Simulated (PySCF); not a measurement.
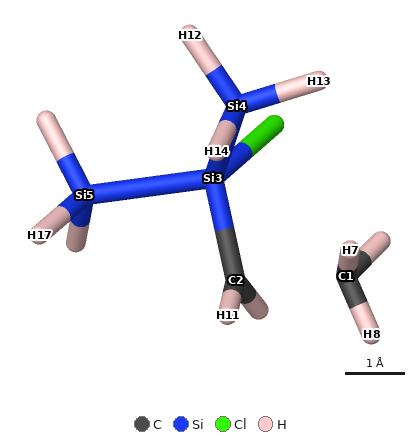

*The structure (stick view, seen at a tilt; atoms are numbered from 1 in the order of the input). Sticks are drawn by distance; a stretched bond gets none, so the picture shows separate pieces.*

Bond lengths as drawn: Cl–Si 2.08 Å, C–H 1.04 to 1.09 Å, C–Si 1.79 Å, H–Si 1.46 to 1.47 Å and Si–Si 2.34 Å.

NMR shielding calculation of C₂H₁₁ClSi₃

The run: NMR shielding calculation of C₂H₁₁ClSi₃. Method and program: GIAO wB97X/6-31++G** NMR shielding, non-relativistic, gas phase (PySCF 2.14.0).

The run did not end well. The geometry comes from this level: GFN2-xTB, altered.

## Input
```
{"job": {"kind": "nmr", "xc": "wB97X", "basis": "6-31++G**", "pop": true, "scf": {"max_cycle": 2}}, "charge": 0, "multiplicity": 1}
C     -2.328580     0.209081    -0.308848
C     -0.644005    -0.440711    -1.126528
Si     0.422219    -0.425393     0.315701
Si     0.576217     1.558108     1.544543
Si     2.298878    -1.216383    -0.826572
Cl    -0.174608    -1.916486     1.632005
H     -2.201338     1.214233     0.089931
H     -3.132910     0.233652    -1.042634
H     -2.633793    -0.444864     0.505335
H     -1.216346    -1.267206    -1.391915
H     -0.749252     0.379535    -1.751774
H      1.821356     1.600485     2.316474
H     -0.513919     1.794207     2.495670
H      0.597902     2.713084     0.639878
H      2.093900    -2.458370    -1.577847
H      3.420599    -1.460344     0.082844
H      2.745429    -0.210553    -1.794867
```

The first line tells a small driver script what to run in PySCF; the rest is the geometry in Å.

Launched with:
```bash
OMP_NUM_THREADS=1 python <driver script> task.json out
```

## What the program printed
```
final grid: 129032 points
cycle   1  E = -1411.3334154130  dE =  9.850e-02  |g| = 3.341e-01  |ddm| = 4.974e+00
cycle   2  E = -1411.3665408562  dE = -3.313e-02  |g| = 1.926e-01  |ddm| = 2.715e+00
SCF not converged, last energy = -1411.3665408562
```

## What the run reported

| quantity | value |
| --- | --- |
| outcome | not converged |
| total energy | −1411.366541 hartree |
| HOMO | −9.70 eV |
| LUMO | 0.25 eV |
| dipole moment | 2.04 D |
| hardware | 1 CPU thread, shared host |
| wall time | 7.5 s |
| peak memory | 0.91 GiB |

Some settings of this run were drawn to be unusual or wrong. The run did not converge. At least one of its steps failed, so the values that rest on that step are not results.

Hardware used: one thread of Intel Xeon Platinum 8488C. The machine was shared with other jobs.
